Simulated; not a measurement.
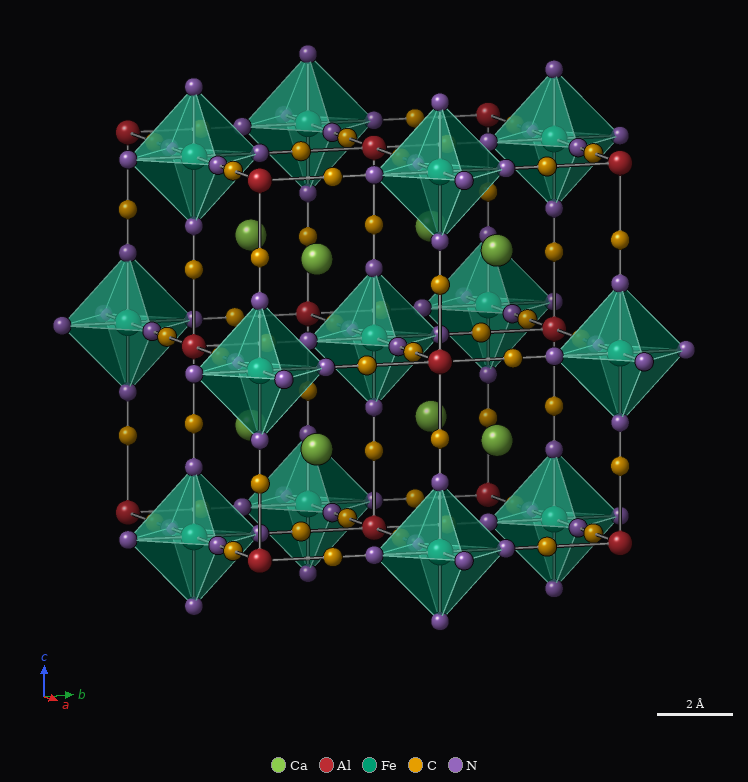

The structure (polyhedral view of the cell 4 times as large as that of the calculation, set on its symmetry axes, seen slightly off an axis; polyhedra are completed across the faces of the cell). An atom can appear more than once, as a periodic image.

**Band-structure calculation, with input and output: Ca$_{2}$AlFeC$_{6}$N$_{6}$**

- system: Ca$_{2}$AlFeC$_{6}$N$_{6}$ (Fm-3m, 16 atoms in the cell)
- method: DFT PBE, scalar-relativistic, plane waves, PAW, no spin polarisation

The structure was made by a generator, so it may or may not be a known phase.

### Input
```yaml
crystal:
  lattice:
    - [0.0, 5.1451573409, 5.1451573409]
    - [5.1451573409, 0.0, 5.1451573409]
    - [5.1451573409, 5.1451573409, 0.0]
  atoms:
    - { symbol: Ca, position: [0.25, 0.25, 0.25] }
    - { symbol: Ca, position: [0.75, 0.75, 0.75] }
    - { symbol: Al, position: [0.0, 0.0, 0.0] }
    - { symbol: Fe, position: [0.5, 0.5, 0.5] }
    - { symbol: C, position: [0.7973129713, 0.2026870287, 0.2026870287] }
    - { symbol: C, position: [0.2026870287, 0.7973129713, 0.2026870287] }
    - { symbol: C, position: [0.2026870287, 0.2026870287, 0.7973129713] }
    - { symbol: C, position: [0.2026870287, 0.7973129713, 0.7973129713] }
    - { symbol: C, position: [0.7973129713, 0.2026870287, 0.7973129713] }
    - { symbol: C, position: [0.7973129713, 0.7973129713, 0.2026870287] }
    - { symbol: "N", position: [0.6826438938, 0.3173561062, 0.3173561062] }
    - { symbol: "N", position: [0.3173561062, 0.6826438938, 0.3173561062] }
    - { symbol: "N", position: [0.3173561062, 0.3173561062, 0.6826438938] }
    - { symbol: "N", position: [0.3173561062, 0.6826438938, 0.6826438938] }
    - { symbol: "N", position: [0.6826438938, 0.3173561062, 0.6826438938] }
    - { symbol: "N", position: [0.6826438938, 0.6826438938, 0.3173561062] }
basis:
  ecutwfc: 420
kpoints:
  mp_grid: { grid: [6, 6, 6] }
  band_path:
    path:
      - [[0.0, 0.0, 0.0], [0.5, 0.0, 0.5], [0.625, 0.25, 0.625]]
      - [[0.375, 0.375, 0.75], [0.0, 0.0, 0.0], [0.5, 0.5, 0.5], [0.5, 0.25, 0.75], [0.5, 0.0, 0.5]]
    npoints: 10
hamiltonian:
  xc: pbe
scf:
  occupations: { method: gaussian, width: 0.1 }
  n_extra_bands: 40
output:
  forces: true
  stress: true
  eigenvalues: true
  populations: true
  dos: { projected: true, de: 0.02, nscf_kmesh: { grid: [8, 8, 8] } }
  bader: false
  write_density: true
  write_potential: true
  elf: true
  volumetric_format: npy
```

Run as:
```bash
dft run input.yaml --threads 1 --pin off --max-ram 2560MiB --backend cpu --events-out ev --progress --plain --runs-dir out
```

### What the program printed
```
scf.n_extra_bands = 40 over 47 filled bands (N_el = 93.0): the run solves 87 bands
Engine: dft, x86_64-unknown-linux-gnu
Pseudopotentials: kind: paw
Pseudopotential: Ca, paw, valence charge 10, recommended cutoff 420 eV (normal), Ca.paw
Pseudopotential: Al, paw, valence charge 3, recommended cutoff 420 eV (normal), Al.paw
Pseudopotential: Fe, paw, valence charge 16, recommended cutoff 420 eV (normal), Fe.paw
Pseudopotential: C, paw, valence charge 4, recommended cutoff 420 eV (normal), C.paw
Pseudopotential: N, paw, valence charge 5, recommended cutoff 420 eV (normal), N.paw
Functional definition: PBE
  parameter kappa = 0.804
  parameter beta = 0.06672455060314922
  exchange = pbe_x(kappa = kappa, mu = beta*pi^2/3)
  correlation = pbe_c(beta = beta)
Crystal: 16 atoms, lattice volume = 272.412 Å³
Basis set: ecut = 420 eV, 5209 PW (Γ), exchange–correlation on 100×100×100 points (8 copies of the dense FFT grid, shifted against one another)
Bands: 87, of which v1, the nominal top of the filled ones, is band 47 counted from 1 (46 counted from 0)
Symmetry: 48 space group operations
Space group: Fm-3m (ITA 225), of the structure as read, at distance tolerance 6.5e-5 Å
k-points: 16 of 216
Non-local potential: Ca, projectors of the file, l = 0: 3, l = 1: 2, l = 2: 2
Non-local potential: Al, projectors of the file, l = 0: 2, l = 1: 2, l = 2: 1
Non-local potential: Fe, projectors of the file, l = 0: 3, l = 1: 2, l = 2: 3, l = 3: 1
Non-local potential: C, projectors of the file, l = 0: 2, l = 1: 2, l = 2: 1
Non-local potential: N, projectors of the file, l = 0: 2, l = 1: 2, l = 2: 1
PAW form: soft (Blöchl's): semilocal exchange-correlation on the pseudo side does not see the compensation charge
PAW one-centre angular grid: Ca, 110 points (default); XC on 64 Gauss nodes
PAW one-centre angular grid: Al, 110 points (default); XC on 64 Gauss nodes
PAW one-centre angular grid: Fe, 590 points (default); XC on 64 Gauss nodes
PAW one-centre angular grid: C, 110 points (default); XC on 64 Gauss nodes
PAW one-centre angular grid: N, 110 points (default); XC on 64 Gauss nodes
Initial density: superposition of atomic densities (neutral atoms: chi_scale 0, normalization atom), corrected by the library's trained network
Initial wavefunctions: pseudopotential atomic-orbital guess
Functional: x = pbe(κ = 0.804, μ = 0.2195149727645171), c = pbe(β = 0.06672455060314922)
SCF iter   1: F=—  HF=-12456.722204 eV  |F-HF|=—  |Δ(HF+E_count)|=         —  Δρ=2.90e-2  dr2=4.16e0  ethr=1.77e-3  ⟨swp⟩=8.8  Hψ=7731  notcnv=0  defer=135
preconditioner: auto → LDOS  [metal: Δε(μ)=0.029 eV  Ē_g=9.864 eV  σ=0.100 eV  W_gap=0.16  n_scr=58 (ndim 8)  ℏωp=17.0 eV  f_vac=0.033  D(μ)=13.66/eV (n_scr^D=136)  β→1.0]
SCF iter   2: F=—  HF=-12456.360180 eV  |F-HF|=—  |Δ(HF+E_count)|=   3.62e-1  Δρ=1.33e-2  dr2=8.55e-1  ethr=1.77e-3  ⟨swp⟩=2.0  Hψ=1931  notcnv=0  defer=405
SCF iter   3: F=—  HF=-12456.328555 eV  |F-HF|=—  |Δ(HF+E_count)|=   3.16e-2  Δρ=8.64e-3  dr2=4.19e-1  ethr=9.19e-4  ⟨swp⟩=2.2  Hψ=1984  notcnv=0  defer=404
SCF iter   4: F=—  HF=-12456.276518 eV  |F-HF|=—  |Δ(HF+E_count)|=   5.20e-2  Δρ=6.54e-3  dr2=1.42e-1  ethr=4.51e-4  ⟨swp⟩=2.0  Hψ=1713  notcnv=0  defer=404
SCF iter   5: F=—  HF=-12456.256883 eV  |F-HF|=—  |Δ(HF+E_count)|=   1.96e-2  Δρ=1.86e-3  dr2=1.87e-2  ethr=1.53e-4  ⟨swp⟩=2.0  Hψ=1701  notcnv=0  defer=404
SCF iter   6: F=—  HF=-12456.253611 eV  |F-HF|=—  |Δ(HF+E_count)|=   3.27e-3  Δρ=6.93e-4  dr2=2.51e-3  ethr=2.01e-5  ⟨swp⟩=2.4  Hψ=1380  notcnv=0  defer=404
SCF iter   7: F=—  HF=-12456.253924 eV  |F-HF|=—  |Δ(HF+E_count)|=   3.14e-4  Δρ=3.83e-4  dr2=6.07e-4  ethr=2.70e-6  ⟨swp⟩=2.0  Hψ=1707  notcnv=0  defer=404
SCF iter   8: F=—  HF=-12456.253838 eV  |F-HF|=—  |Δ(HF+E_count)|=   8.65e-5  Δρ=1.19e-4  dr2=6.48e-5  ethr=6.52e-7  ⟨swp⟩=2.4  Hψ=1384  notcnv=0  defer=404
SCF iter   9: F=—  HF=-12456.253653 eV  |F-HF|=—  |Δ(HF+E_count)|=   1.85e-4  Δρ=5.25e-5  dr2=6.22e-6  ethr=6.97e-8  ⟨swp⟩=2.0  Hψ=1414  notcnv=0  defer=404
SCF iter  10: F=—  HF=-12456.253654 eV  |F-HF|=—  |Δ(HF+E_count)|=   1.13e-6  Δρ=2.41e-5  dr2=1.55e-6  ethr=6.69e-9  ⟨swp⟩=2.0  Hψ=1647  notcnv=0  defer=404
SCF iter  11: F=-12456.253654 eV  HF=-12456.253654 eV  |F-HF|=6.70e-8  |Δ(HF+E_count)|=   1.81e-7  Δρ=4.89e-6  dr2=7.77e-8  ethr=1.08e-10  ⟨swp⟩=20.1  Hψ=12226  notcnv=0
SCF 1 converged in 11 iterations: F = -12456.253654 eV  dr2 = 7.77e-8
  greatest PAW one-centre occupation: 1.000 electrons in one spin orbital (limit 2), on the Fe atom at site 3 (counted from 0), in its partial waves of l = 0
```

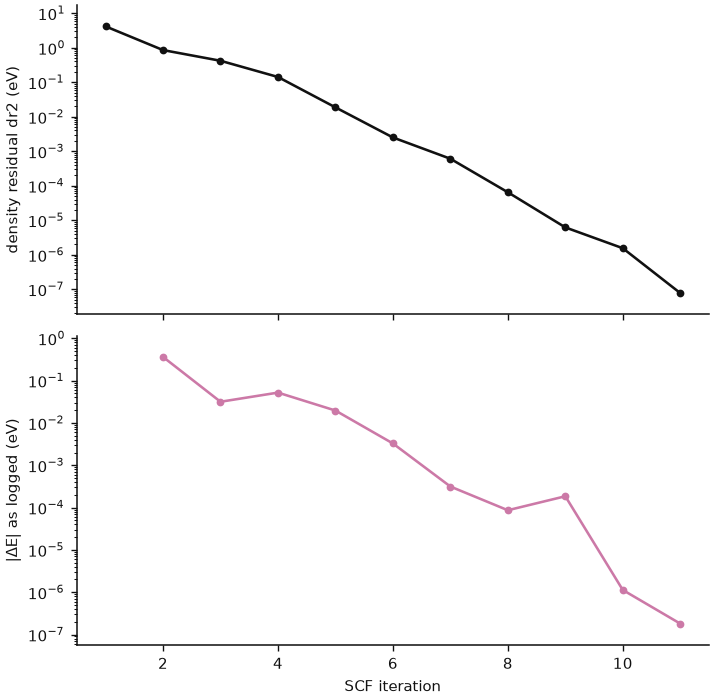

Convergence of the self-consistent field: density residual dr2 and size of the energy change against the SCF iteration. The residual falls at every step.

```
NSCF: frozen V_eff on 62 k-points
NSCF: frozen V_eff on 29 k-points
SCF converged after 11 iterations
Free energy (F): -12456.253654 eV
Harris-Foulkes:  -12456.253654 eV  (|F-HF|=6.70e-8)
Internal energy: -12456.185247 eV  (E = F + TS)
E sigma→0 (E₀):  -12456.219450 eV
Entropy (-TS):   -0.068407 eV (-4.275 meV/atom)
Fermi energy:    6.173000 eV
--- Per-component energies (eV) ---
  E_band       = -1044.995186
  E_kinetic    = 2213.490092
  E_local      = -9606.268515  (includes V_loc(G=0)·N_el)
  E_nonlocal   = 799.067733
  E_hartree    = 3717.581240
  E_xc         = -1062.210371
  E_vxc        = -1312.325334  (∫ρ·V_xc dr)
  E_paw        = -4902.302640  (= ΣΔE_a)
  E_vpaw       = -574.141741  (= ΣTr[D̂ρ^β])
  E_aug_tail   = 0.001254  (compensation charges beyond the density's cutoff)
  E_ewald      = -3615.544040
  E_smearing   = -0.068407  (= −TS)
  E_closure    = 0.000000  (closes the sum)
  Σ components = -12456.253654   (vs F -12456.253654, Δ=0.00e0)
--- Forces (eV/Å), atoms counted from 1 ---
  atom   1  Ca    -0.00000000     0.00000000     0.00000000
  atom   2  Ca    -0.00000000     0.00000000     0.00000000
  atom   3  Al     0.00000000     0.00000000     0.00000000
  atom   4  Fe    -0.00000000    -0.00000000    -0.00000000
  atom   5  C      0.00733335     0.00000000     0.00000000
  atom   6  C     -0.00000000     0.00733335     0.00000000
  atom   7  C     -0.00000000     0.00000000     0.00733335
  atom   8  C     -0.00733335    -0.00000000     0.00000000
  atom   9  C      0.00000000    -0.00733335     0.00000000
  atom  10  C      0.00000000    -0.00000000    -0.00733335
  atom  11  N     -0.00880467    -0.00000000    -0.00000000
  atom  12  N      0.00000000    -0.00880467     0.00000000
  atom  13  N      0.00000000    -0.00000000    -0.00880467
  atom  14  N      0.00880467     0.00000000     0.00000000
  atom  15  N     -0.00000000     0.00880467     0.00000000
  atom  16  N      0.00000000     0.00000000     0.00880467
  max |Σ_I F_I| component: 6.94e-18 eV/Å
--- Stress (GPa, compression-positive) ---
        0.006260      -0.000000       0.000000
       -0.000000       0.006260       0.000000
        0.000000      -0.000000       0.006260
  P = ⅓ Tr σ = 0.0063 GPa (0.063 kbar)
--- Band table (eV; the first three rows and the last of 16) ---
  k-point 0: bands = ["-83.0265", "-49.0989", "-49.0989", "-49.0989", "-38.3218", "-38.3216", "-19.2512", "-19.2512", "-19.2512", "-19.2493", "-19.2493", "-19.2493", "-14.4510", "-14.0532", "-14.0532", "-14.0532", "-13.9465", "-13.9465", "-6.1187", "-3.8547", "-3.7526", "-3.7526", "-3.7526", "-3.5537", "-3.5537", "-1.6640", "-1.6640", "-1.6640", "-0.9217", "-0.9217", "-0.9217", "-0.0734", "-0.0734", "-0.0734", "-0.0445", "-0.0445", "-0.0445", "0.5669", "0.5669", "0.6261", "0.6261", "0.6261", "2.9156", "2.9156", "2.9156", "4.7943", "6.2981", "6.2981", "6.3357", "6.3357", "6.3357", "6.4661", "6.6716", "6.6716", "6.6716", "6.7759", "6.7759", "7.2770", "7.2770", "7.4869", "7.4869", "7.4869", "8.0769", "8.0769", "8.0769", "8.4870", "8.4870", "8.4870", "9.8140", "9.8140", "9.8140", "10.1068", "10.1068", "10.1068", "11.4342", "11.4342", "11.4342", "11.6706", "12.1804", "12.1804", "13.9742", "13.9742", "13.9742", "16.3197", "16.3197", "16.3197", "16.4202"]
  k-point 1: bands = ["-83.0265", "-49.0989", "-49.0989", "-49.0989", "-38.3218", "-38.3217", "-19.2512", "-19.2511", "-19.2511", "-19.2495", "-19.2495", "-19.2495", "-14.4393", "-14.0665", "-14.0487", "-14.0487", "-13.9515", "-13.9515", "-6.0351", "-4.3704", "-3.7808", "-3.7808", "-3.4863", "-3.4863", "-3.2562", "-1.7192", "-1.6369", "-1.6369", "-1.0265", "-1.0265", "-0.9141", "-0.1933", "-0.1933", "-0.1640", "-0.0650", "-0.0650", "-0.0112", "0.5822", "0.6043", "0.6043", "0.7126", "0.7126", "3.0060", "3.0220", "3.0220", "4.9782", "6.2474", "6.2966", "6.2966", "6.3463", "6.3463", "6.5428", "6.6998", "6.6998", "6.7860", "6.7969", "6.7969", "7.2320", "7.2320", "7.4177", "7.4957", "7.4957", "8.0337", "8.1325", "8.1325", "8.4948", "8.4948", "8.5866", "9.5336", "9.8062", "9.8062", "9.9129", "9.9129", "10.0069", "10.8978", "11.0050", "11.0050", "11.8531", "12.6998", "12.6998", "14.1477", "14.1477", "14.3219", "15.9945", "16.1771", "16.1771", "16.2649"]
  k-point 2: bands = ["-83.0265", "-49.0989", "-49.0989", "-49.0989", "-38.3218", "-38.3217", "-19.2510", "-19.2508", "-19.2508", "-19.2501", "-19.2499", "-19.2499", "-14.4131", "-14.0957", "-14.0376", "-14.0376", "-13.9629", "-13.9629", "-5.7957", "-4.9079", "-3.8135", "-3.8135", "-3.3657", "-3.3657", "-2.7797", "-1.8841", "-1.6185", "-1.6185", "-1.1477", "-1.1477", "-0.8691", "-0.4644", "-0.4644", "-0.3611", "-0.0603", "-0.0603", "0.0766", "0.4744", "0.5757", "0.5757", "0.9282", "0.9282", "3.1928", "3.2292", "3.2292", "5.4485", "6.1451", "6.2211", "6.2211", "6.4311", "6.4311", "6.4581", "6.7371", "6.7371", "6.8895", "6.8895", "7.0090", "7.1169", "7.1169", "7.4163", "7.5129", "7.5129", "7.9624", "8.2316", "8.2316", "8.5987", "8.5987", "8.8465", "9.0626", "9.4827", "9.4827", "9.7482", "9.8385", "9.8385", "10.0171", "10.4490", "10.4490", "11.9821", "13.5144", "13.5144", "14.5792", "14.5792", "14.9012", "15.3522", "15.3522", "15.5972", "16.1078"]
  k-point 15: bands = ["-83.0265", "-49.0989", "-49.0989", "-49.0989", "-38.3217", "-38.3217", "-19.2522", "-19.2519", "-19.2511", "-19.2498", "-19.2490", "-19.2489", "-14.3832", "-14.0721", "-14.0579", "-14.0556", "-13.9905", "-13.9547", "-5.5146", "-5.1975", "-3.7252", "-3.6242", "-3.5694", "-3.4337", "-2.6813", "-1.8635", "-1.8065", "-1.5504", "-1.3380", "-1.2180", "-1.2050", "-0.3315", "-0.2113", "-0.1948", "-0.1499", "0.0906", "0.2202", "0.2817", "0.5676", "0.6515", "0.6551", "0.8432", "3.0750", "3.3941", "3.5130", "6.0872", "6.2366", "6.4720", "6.5597", "6.5597", "6.6313", "6.7620", "6.8283", "6.8797", "6.9262", "6.9648", "7.0827", "7.1726", "7.1856", "7.4321", "7.5298", "7.5942", "7.6004", "7.9450", "8.0452", "8.0822", "8.1190", "8.3676", "8.6614", "8.8426", "9.2080", "9.3850", "9.4889", "9.8756", "10.3028", "10.5089", "10.9260", "11.9110", "13.4253", "13.9943", "14.1842", "14.7132", "15.0849", "15.3324", "15.3528", "15.6949", "15.9058"]
--- Löwdin populations: 16 sites ---
  site symbol       q [e]
     0     Ca      8.9568
     1     Ca      8.9568
     2     Al      2.4636
     3     Fe     15.3283
     4      C      4.1985
     5      C      4.1985
     6      C      4.1985
     7      C      4.1985
     8      C      4.1985
     9      C      4.1985
    10      N      5.2068
    11      N      5.2068
    12      N      5.2068
    13      N      5.2068
    14      N      5.2068
    15      N      5.2068
  spilling = 0.009276 (of n_electrons = 93.000000)
```

### File populations.tsv
```
# site	symbol	l	j	q
# orbitals = lowdin
# n_electrons = 93.000000
# spilling = 0.009276
0	Ca	0_3S	-	1.997758
0	Ca	0_4S	-	0.961540
0	Ca	1_3P	-	5.997530
1	Ca	0_3S	-	1.997758
1	Ca	0_4S	-	0.961540
1	Ca	1_3P	-	5.997530
2	Al	0_3S	-	0.611541
2	Al	1_3P	-	1.852079
3	Fe	0_3S	-	1.975749
3	Fe	0_4S	-	0.491826
3	Fe	1_3P	-	5.991504
3	Fe	2_3D	-	6.869235
4	C	0_2S	-	1.259722
4	C	1_2P	-	2.938805
5	C	0_2S	-	1.259722
5	C	1_2P	-	2.938805
6	C	0_2S	-	1.259722
6	C	1_2P	-	2.938805
7	C	0_2S	-	1.259722
7	C	1_2P	-	2.938805
8	C	0_2S	-	1.259722
8	C	1_2P	-	2.938805
9	C	0_2S	-	1.259722
9	C	1_2P	-	2.938805
10	N	0_2S	-	1.374197
10	N	1_2P	-	3.832561
11	N	0_2S	-	1.374197
11	N	1_2P	-	3.832561
12	N	0_2S	-	1.374197
12	N	1_2P	-	3.832561
13	N	0_2S	-	1.374197
13	N	1_2P	-	3.832561
14	N	0_2S	-	1.374197
14	N	1_2P	-	3.832561
15	N	0_2S	-	1.374197
15	N	1_2P	-	3.832561
```

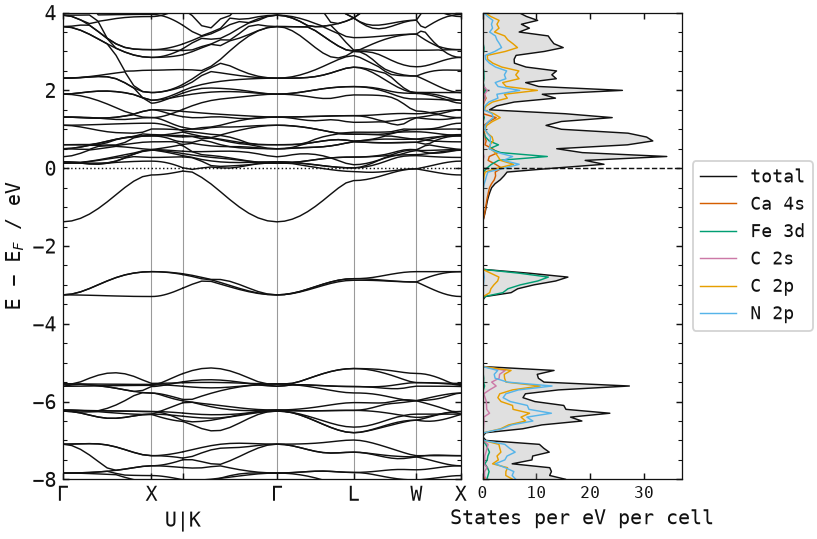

Band structure along Γ–X–U|K–Γ–L–W–X and density of states (projected on Löwdin-orthogonalised atomic shells), with energies from the Fermi level. Bands cross the Fermi level: a metal at this level of theory.

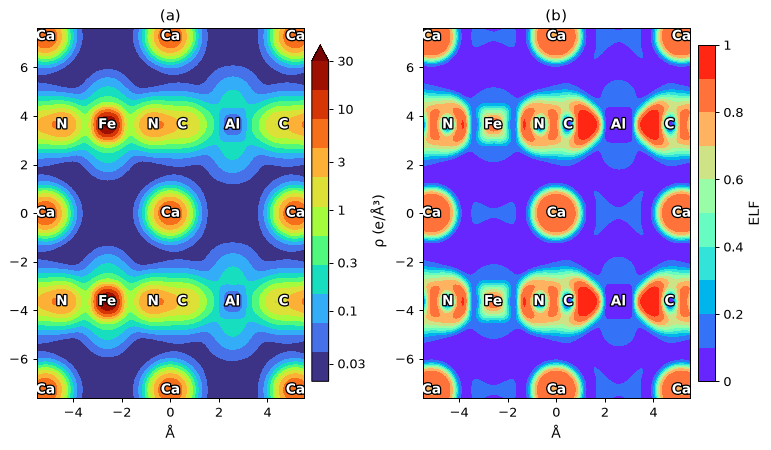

(a) valence electron density; (b) ELF on the (101) plane of the conventional cell. The section cuts through Ca, Al, Fe, C and N sites. C–N (1.18 Å): ρ is about 3.4 e/Å³ halfway; the ELF peaks at about 0.85 between the atoms (inside overlapping PAW spheres, so only a guide); a multiple bond by its length, whose ELF region spreads away from the axis. Fe–N (1.88 Å): ρ is about 0.78 e/Å³ halfway; the ELF is about 0.25 at the midpoint; no shared pair; the contact is polar. Al–C (2.09 Å): ρ at the midpoint is about 0.51 e/Å³; the ELF peaks at about 1 between the atoms, which marks a polar covalent bond. Away from the nuclei the density in this plane falls to 0.02 e/Å³ at its lowest. The strong features right at Ca and Fe lie inside the PAW spheres (semicore, d or f shells) and say nothing about bonding. In a PAW calculation such maps are meaningful between the atoms, not at the nuclei.

### Results in brief

| quantity | value |
| --- | --- |
| outcome | converged |
| space group (tolerance 0.01 Å) | Fm-3m (225) |
| electrons treated | 93 |
| free energy | −12456.2537 eV |
| Fermi energy | 6.173 eV |
| gap on the k-point mesh | none (metallic) |
| pressure | 0.01 GPa |
| largest force (length of the vector) | 0.009 eV/Å |
| hardware | 1 thread of Intel Xeon (Granite Rapids), 16 GiB of memory available, shared host |
| wall time | 51 s |
| peak memory | 1.1 GiB |

### Notes

The run has no spin polarisation, so a magnetic state may lie lower.
